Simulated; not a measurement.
**CHFNSi: geometry relaxation**

The run: geometry relaxation of CHFNSi, multiplicity 2. Method and program: PBE0/def2-SVP, UKS.

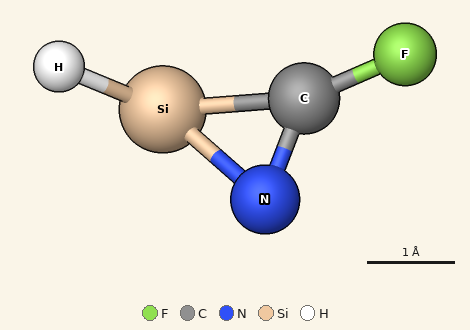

*The starting structure (ball-and-stick view, seen on its broad side).*

Input file
```yaml
crystal:
  periodic: [false, false, false]
  atoms:
    - {symbol: F, position_ang: [1.423100, -1.608300, 0.851500]}
    - {symbol: C, position_ang: [0.513000, -0.815400, 0.333600]}
    - {symbol: "N", position_ang: [-0.624100, -1.110900, -0.124500]}
    - {symbol: Si, position_ang: [-0.284400, 0.654600, -0.233900]}
    - {symbol: H, position_ang: [-0.987300, 1.572700, 0.684600]}
basis:
  gaussian: {orbitals: def2-SVP}
magnetization: {spin_polarized: true, initial_magnetization: 1}
hamiltonian: {xc: pbe0}
relax: {}
```

Command:
```bash
dft run job.yaml --threads 1 --pin off --max-ram 3480MiB --events-out events.jsonl --progress --plain --runs-dir runs
```

Log
```
The last accepted step is kept in runs//last_step.txt (removed where the run ends without a failure and the disk answers)
Functional definition: PBE0
  name "PBE0"
  parameter a = 0.25
  parameter kappa = 0.804
  parameter beta = 0.06672455060314922
  exchange = (1 - a)*pbe_x(kappa = kappa, mu = beta*pi^2/3) + a*exact_x
  correlation = pbe_c(beta = beta)
692 factors; integrals over basis functions are off by at most 2.7e-4 eV
mean field evaluation 1: about -13113.9335 eV, gradient 3.3e1 eV
mean field evaluation 2: about -13084.4241 eV, gradient 7.5e1 eV
mean field evaluation 4: about -13119.0386 eV, gradient 4.3e0 eV
mean field evaluation 8: about -13119.1292 eV, gradient 3.4e-1 eV
mean field evaluation 16: about -13119.1302 eV, gradient 1.0e-3 eV
mean field -13119.13023685 eV, -482.1191437385 hartree, gradient 4.8e-5 eV, S^2 0.754549; 0 other end points of the search recorded, 0 dependent functions left out
the calculation of the forces begins
reference -13119.13025471 eV, -482.1191443949 hartree; 19, 18 occupied and 46, 47 virtual orbitals, 692 factors
relax step   1: F+E_penalty+E_count = -13119.13023685 eV  Δ(F+E_penalty+E_count) = +0.000e0 eV  max|allowed force component| = 6.697e-1 eV/Å  Δτ_max = 0.0000 Å  (33 SCF iters, accepted)
these checks for a lower state are left out or cut short: starts, cluster_reference, orbital_swaps, neighbouring_geometries, increment
692 factors; integrals over basis functions are off by at most 2.9e-4 eV
mean field -13119.14856975 eV, -482.1198174600 hartree, gradient 1.5e-5 eV, S^2 0.754639; 0 other end points of the search recorded, 0 dependent functions left out
the calculation of the forces begins
reference -13119.14858760 eV, -482.1198181160 hartree; 19, 18 occupied and 46, 47 virtual orbitals, 692 factors
relax step   2: F+E_penalty+E_count = -13119.14856975 eV  Δ(F+E_penalty+E_count) = -1.833e-2 eV  max|allowed force component| = 3.965e-1 eV/Å  Δτ_max = 0.0185 Å  (39 SCF iters, accepted)
these checks for a lower state are left out or cut short: starts, cluster_reference, orbital_swaps, neighbouring_geometries, increment
692 factors; integrals over basis functions are off by at most 3.1e-4 eV
mean field evaluation 32: about -13119.1540 eV, gradient 6.2e-5 eV
mean field -13119.15404299 eV, -482.1200185980 hartree, gradient 2.3e-5 eV, S^2 0.754757; 0 other end points of the search recorded, 0 dependent functions left out
the calculation of the forces begins
reference -13119.15406082 eV, -482.1200192530 hartree; 19, 18 occupied and 46, 47 virtual orbitals, 692 factors
relax step   3: F+E_penalty+E_count = -13119.15404299 eV  Δ(F+E_penalty+E_count) = -5.473e-3 eV  max|allowed force component| = 8.073e-2 eV/Å  Δτ_max = 0.0152 Å  (37 SCF iters, accepted)
these checks for a lower state are left out or cut short: starts, cluster_reference, orbital_swaps, neighbouring_geometries, increment
692 factors; integrals over basis functions are off by at most 3.1e-4 eV
mean field -13119.15430675 eV, -482.1200282909 hartree, gradient 5.8e-6 eV, S^2 0.754767; 0 other end points of the search recorded, 0 dependent functions left out
the calculation of the forces begins
reference -13119.15432457 eV, -482.1200289459 hartree; 19, 18 occupied and 46, 47 virtual orbitals, 692 factors
relax step   4: F+E_penalty+E_count = -13119.15430675 eV  Δ(F+E_penalty+E_count) = -2.638e-4 eV  max|allowed force component| = 6.005e-2 eV/Å  Δτ_max = 0.0020 Å  (31 SCF iters, accepted)
these checks for a lower state are left out or cut short: starts, cluster_reference, orbital_swaps, neighbouring_geometries, increment
692 factors; integrals over basis functions are off by at most 3.1e-4 eV
mean field -13119.15209494 eV, -482.1199470082 hartree, gradient 2.4e-5 eV, S^2 0.754724; 0 other end points of the search recorded, 0 dependent functions left out
the calculation of the forces begins
reference -13119.15211278 eV, -482.1199476641 hartree; 19, 18 occupied and 46, 47 virtual orbitals, 692 factors
relax step   5: F+E_penalty+E_count = -13119.15209494 eV  Δ(F+E_penalty+E_count) = +2.212e-3 eV  max|allowed force component| = 3.154e-1 eV/Å  Δτ_max = 0.0135 Å  (38 SCF iters, rejected (line search))
these checks for a lower state are left out or cut short: starts, cluster_reference, orbital_swaps, neighbouring_geometries, increment
692 factors; integrals over basis functions are off by at most 3.0e-4 eV
mean field -13119.15449040 eV, -482.1200350401 hartree, gradient 2.1e-5 eV, S^2 0.754756; 0 other end points of the search recorded, 0 dependent functions left out
the calculation of the forces begins
reference -13119.15450823 eV, -482.1200356951 hartree; 19, 18 occupied and 46, 47 virtual orbitals, 692 factors
relax step   6: F+E_penalty+E_count = -13119.15449040 eV  Δ(F+E_penalty+E_count) = -1.837e-4 eV  max|allowed force component| = 7.612e-3 eV/Å  Δτ_max = 0.0041 Å  (32 SCF iters, accepted)
692 factors; integrals over basis functions are off by at most 3.0e-4 eV
mean field evaluation 64: about -13119.1534 eV, gradient 3.5e-1 eV
```

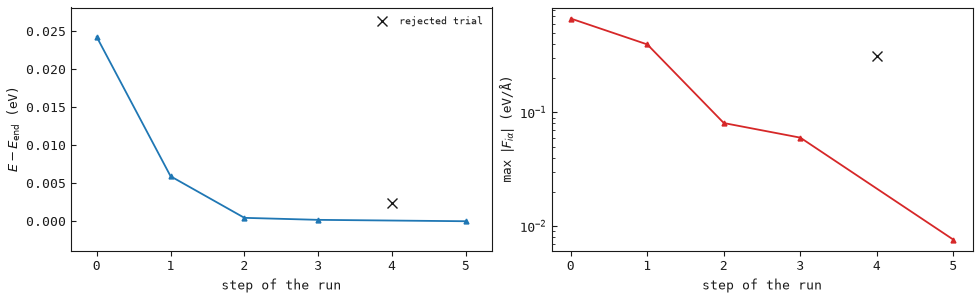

*Progress of the relaxation, step by step (the first geometry is step 0 here and step 1 in the log).*

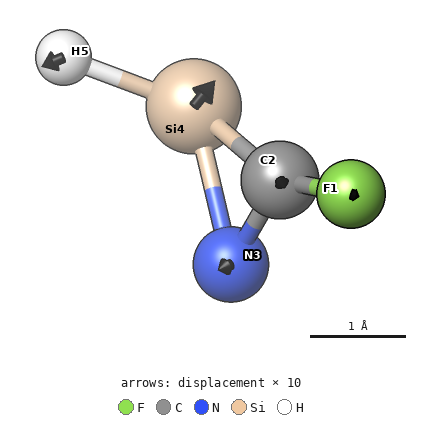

*The starting structure with the displacements as black arrows, magnified 10 times (ball-and-stick view, seen at a tilt). The two geometries are laid on each other by the best rigid fit.*

Over 5 geometry steps the energy falls by 0.024 eV. Largest force component: 0.67 eV/Å at the start, 0.0076 eV/Å at the end. The line search rejected the trial step at point 4 (counted from 0) and went back. Si4 moves most after the best rigid fit: 0.037 Å. Largest moves by element: Si 0.037 Å, H 0.026 Å, N 0.018 Å, C 0.013 Å, F 0.010 Å. Distances before and after: Si4–H5 1.477 → 1.508 Å, N3–Si4 1.801 → 1.831 Å, C2–Si4 1.766 → 1.786 Å, F1–C2 1.313 → 1.307 Å. Among the angles that change: N3–Si4–H5 118.8° → 115.7°. (Atoms are counted from 1 in the order of the input.)

```
mean field -13119.15449040 eV, -482.1200350401 hartree, gradient 2.1e-5 eV, S^2 0.754756; 1 other end points of the search recorded, 0 dependent functions left out
the calculation of the forces begins
reference -13119.15450823 eV, -482.1200356951 hartree; 19, 18 occupied and 46, 47 virtual orbitals, 692 factors
Total energy: -13119.15450823 eV, -482.1200356951 hartree
Atom 0 at     1.427982    -1.613858     0.844877 Å, force     0.001057    -0.001694    -0.000248 eV/Å
Atom 1 at     0.515492    -0.827745     0.336491 Å, force    -0.006579    -0.000644    -0.000046 eV/Å
Atom 2 at    -0.634307    -1.113977    -0.109286 Å, force     0.007612     0.001192     0.000530 eV/Å
Atom 3 at    -0.256391     0.672207    -0.250882 Å, force    -0.002745    -0.001175    -0.000711 eV/Å
Atom 4 at    -1.012476     1.576073     0.690100 Å, force     0.000654     0.002320     0.000474 eV/Å
Dipole moment:     0.055161     0.488684    -0.046473 e Å
```

Trajectory as extended XYZ (Å, eV, eV/Å), 6 frames, from step=1 to step=6
```
5
Properties=species:S:1:pos:R:3:forces:R:3 step=1 energy=-13119.13024
F     1.4231   -1.6083    0.8515   -0.1307   0.1387  -0.1139
C     0.5130   -0.8154    0.3336    0.6697  -0.4130   0.4242
N    -0.6241   -1.1109   -0.1245   -0.4827  -0.5143  -0.0789
Si   -0.2844    0.6546   -0.2339    0.2404   0.5161  -0.5980
H    -0.9873    1.5727    0.6846   -0.2968   0.2725   0.3667
5
Properties=species:S:1:pos:R:3:forces:R:3 step=2 energy=-13119.14857
F     1.4248   -1.6149    0.8478   -0.0671   0.0989  -0.0584
C     0.5177   -0.8196    0.3357    0.2319  -0.2982   0.1781
N    -0.6285   -1.1100   -0.1158   -0.1413  -0.2721   0.0024
Si   -0.2709    0.6609   -0.2449    0.0688   0.3965  -0.2364
H    -1.0028    1.5763    0.6885   -0.0923   0.0748   0.1143
5
Properties=species:S:1:pos:R:3:forces:R:3 step=3 energy=-13119.15404
F     1.4258   -1.6182    0.8450    0.0258   0.0304   0.0064
C     0.5193   -0.8245    0.3377   -0.0807  -0.0531  -0.0290
N    -0.6309   -1.1125   -0.1095    0.0248  -0.0197   0.0157
Si   -0.2618    0.6703   -0.2526    0.0275   0.0463   0.0125
H    -1.0122    1.5776    0.6907    0.0027  -0.0039  -0.0057
5
Properties=species:S:1:pos:R:3:forces:R:3 step=4 energy=-13119.15431
F     1.4264   -1.6168    0.8451    0.0243   0.0198   0.0059
C     0.5181   -0.8257    0.3371   -0.0601  -0.0287  -0.0198
N    -0.6317   -1.1139   -0.1095    0.0142   0.0089   0.0059
Si   -0.2603    0.6713   -0.2520    0.0193   0.0045   0.0122
H    -1.0123    1.5778    0.6907    0.0023  -0.0045  -0.0042
5
Properties=species:S:1:pos:R:3:forces:R:3 step=5 energy=-13119.15209 accepted=F
F     1.4332   -1.6057    0.8485   -0.0900  -0.0945  -0.0313
C     0.5097   -0.8361    0.3356    0.1531   0.3154   0.0136
N    -0.6377   -1.1129   -0.1146   -0.1166  -0.2109   0.0009
Si   -0.2564    0.6709   -0.2506    0.0672  -0.0004   0.0231
H    -1.0084    1.5764    0.6924   -0.0138  -0.0096  -0.0064
5
Properties=species:S:1:pos:R:3:forces:R:3 step=6 energy=-13119.15449
F     1.4280   -1.6139    0.8449    0.0011  -0.0017  -0.0002
C     0.5155   -0.8277    0.3365   -0.0066  -0.0006   0.0000
N    -0.6343   -1.1140   -0.1093    0.0076   0.0012   0.0005
Si   -0.2564    0.6722   -0.2509   -0.0027  -0.0012  -0.0007
H    -1.0125    1.5761    0.6901    0.0007   0.0023   0.0005
```

Summary

```json
{"quantity": "outcome", "value": "converged"}
{"quantity": "total energy", "value": "−482.120036 hartree"}
{"quantity": "basis functions", "value": "65"}
{"quantity": "largest force", "value": "0.008 eV/Å"}
{"quantity": "⟨S²⟩", "value": "0.755"}
{"quantity": "SCF solution under orbital rotations", "value": "stable"}
{"quantity": "dipole moment", "value": "2.37 D"}
{"quantity": "hardware", "value": "1 thread of Arm Neoverse V2, 24 GiB of memory available, shared host"}
{"quantity": "wall time", "value": "21 s"}
{"quantity": "peak memory", "value": "0.17 GiB"}
```
